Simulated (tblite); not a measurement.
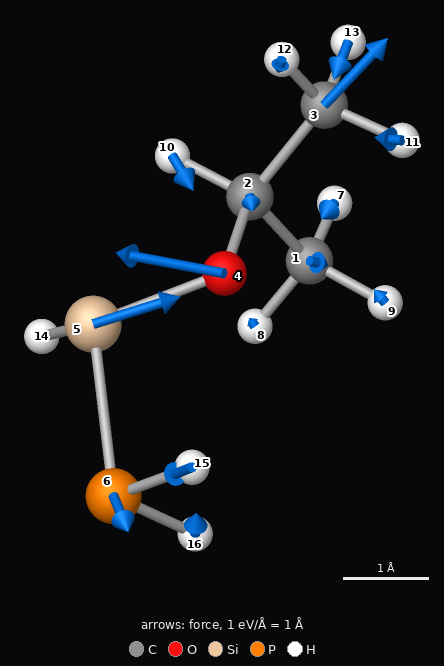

Starting geometry of C₃H₁₀OPSi (multiplicity 2) with the computed forces as blue arrows. Style: ball-and-stick. Shown from a free direction.

Level of theory: tblite 0.8.0, GFN2-xTB geometry optimisation, gas phase. 

Is this structure relaxed? If not, where do the atoms go?

Answer. It isn't relaxed: the largest force vector, on O4, is 1.60 eV/Å. The final displacements have little in common with the starting forces (cosine between the two patterns 0.26). After 131 geometry steps the energy has fallen by 0.337 eV. The largest move after the best rigid fit is that of H16, 1.75 Å. Largest moves by element: H 1.75 Å, O 0.78 Å, Si 0.68 Å, C 0.53 Å, P 0.48 Å. Among the contacts that change: O4–Si5 1.676 → 1.621 Å, P6–H15 1.420 → 1.382 Å, C2–O4 1.434 → 1.400 Å, C3–H13 1.106 → 1.086 Å. Bond angles that change, for instance: C2–O4–Si5 119.8° → 130.0°, P6–Si5–H14 107.5° → 112.1°, Si5–P6–H15 97.1° → 92.8°. Among other motions, groups turn about Si5–P6 by about 145°, C2–O4 by about 70°, O4–Si5 by about 20°.

The GFN2-xTB geometry optimisation behind this (16 atoms in its input) needed 0.61 s (wall time) on one thread of AMD EPYC 9R45, with a peak memory of 0.18 GiB. The host was shared with other jobs, which can slow a run.
